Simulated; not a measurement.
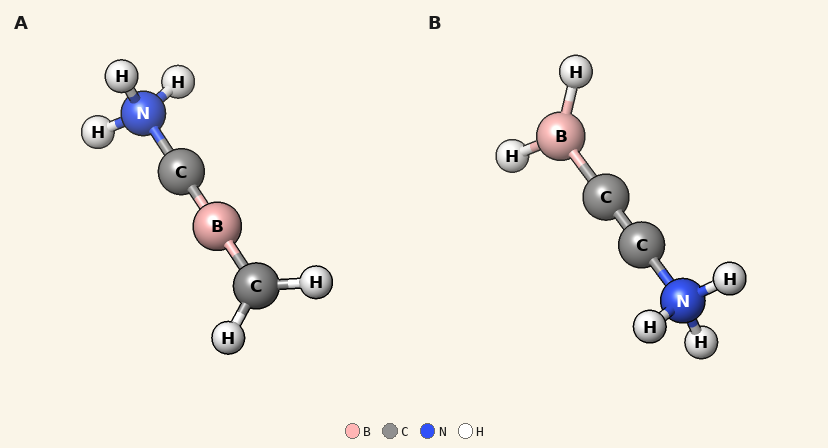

2 stationary structures of one formula. State: charge +1, singlet. Geometries: PBE0-D4/def2-TZVP. Electronic energies: RHF-CCSD(T) (frozen core)/def2-TZVPP, without zero-point energy. No frequency run is at hand to confirm each as a minimum. Each is one conformer, not always the lowest.

### Rank them by energy, lowest first.

B is lowest; A lies 1.235 eV above it.

Give E(B) − E(A) in eV at these levels too: r2SCAN-D4/def2-TZVPP; PBE0-D4/def2-TZVP; ωB97M-V/def2-TZVPP; PBE0-D4/def2-TZVPP; PBE-D4/def2-TZVPP; RHF-CCSD(T) (frozen core)/def2-TZVPP; B3LYP-D4/def2-TZVPP.

```csv
level,E(B) − E(A) (eV)
r2SCAN-D4/def2-TZVPP,−1.091
PBE0-D4/def2-TZVP,−1.227
ωB97M-V/def2-TZVPP,−1.429
PBE0-D4/def2-TZVPP,−1.218
PBE-D4/def2-TZVPP,−0.947
RHF-CCSD(T) (frozen core)/def2-TZVPP,−1.235
B3LYP-D4/def2-TZVPP,−1.175
```

Time and hardware: 14 timed runs behind this (inputs of 9 atoms) took 1.8 to 57 s of wall time each (median 4.2 s), on 2 threads of Arm Neoverse V2. The hosts were shared, and the program was a development build.
